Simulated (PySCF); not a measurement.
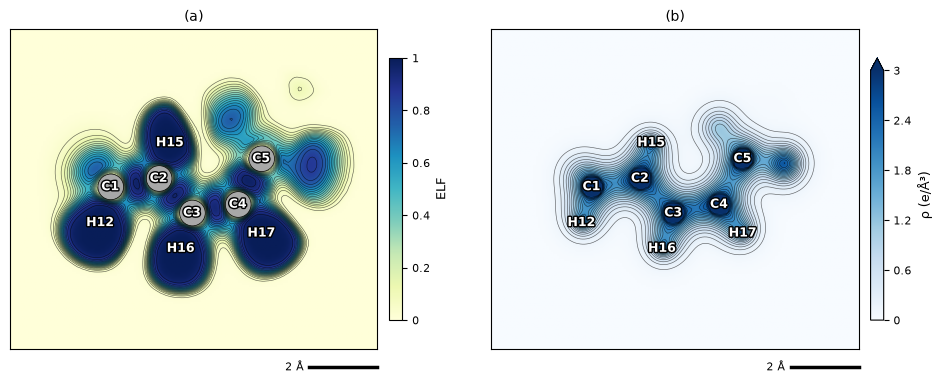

Figure 1: C6H6F5 (charge +1). (a) ELF; (b) electron density on the plane of atoms C3, C2 and H15. Grey discs cover the atomic cores in the ELF map.

Geometry: PBE0-D3(BJ)/def2-SVP.

Level of theory: PBE0/pcSseg-1, SCF density, gas phase, non-relativistic in PySCF.

Input

```
{"job": {"kind": "nmr", "xc": "PBE0", "basis": "pcSseg-1"}, "charge": 1, "multiplicity": 1}
C      2.727914     0.495993    -0.144567
C      1.337896     0.116844    -0.083489
C      0.788132    -0.714605     0.911708
C     -0.538876    -1.040224     0.972498
C     -1.635974    -0.627910     0.019726
F     -2.593884    -1.548191     0.048686
F     -1.184340    -0.503145    -1.238981
C     -2.240666     0.744111     0.451272
F     -2.553631     0.690822     1.735280
F     -3.296989     1.013120    -0.266186
F     -1.313970     1.683788     0.269802
H      3.367786     0.070118     0.636543
H      3.112247     0.255637    -1.159002
H      2.783872     1.606596    -0.145958
H      0.671236     0.516744    -0.856334
H      1.449404    -1.102078     1.693169
H     -0.898761    -1.643130     1.815480
```

Launched as:

```sh
OMP_NUM_THREADS=2 python probes_run.py task.json out
```

### Interpret the plot.

- The section cuts through C and H sites.
- C–C (1.37 Å): ρ is about 2.2 e/Å³ halfway; the ELF peaks at about 0.95 between the atoms: localised, covalent bonding.
- C–H (1.09 Å): ρ is about 2 e/Å³ halfway; the ELF climbs to about 1 towards the hydrogen, as it does in any bond to H; a covalent bond by its length.
- C–C (1.41 Å): ρ at the midpoint is about 2.1 e/Å³; the ELF peaks at about 0.95 between the atoms: a covalent bond.
- C–C (1.51 Å): ρ is about 1.8 e/Å³ halfway; the ELF peaks at about 0.95 between the atoms (a shared electron pair).

Time and hardware: the PBE0/pcSseg-1 NMR shielding run behind this (17 atoms in its input) took 33 s of wall time on 2 threads of Intel Xeon Platinum 8488C, with a peak memory of 1.7 GiB. The host was shared with other jobs, which can slow a run.
